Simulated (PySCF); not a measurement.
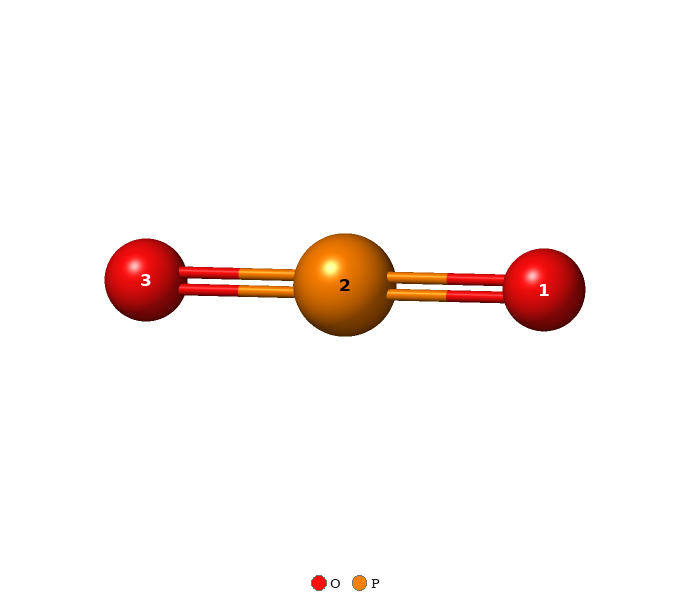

Numbered structure. The species has charge +1 and is a spin singlet. The geometry was computed by an optimisation with PBE0-D3(BJ)/def2-SVP. No frequency run is at hand to confirm it as a minimum.

What are the angles O1–P2–O3?

```
   angle  degrees
O1–P2–O3    180.0
```

Time and hardware: the PBE0-D3(BJ)/def2-SVP geometry optimisation behind this (3 atoms in its input) took 4.8 s of wall time on one thread of Arm Neoverse V1, with a peak memory of 0.26 GiB. The host was shared with other jobs.
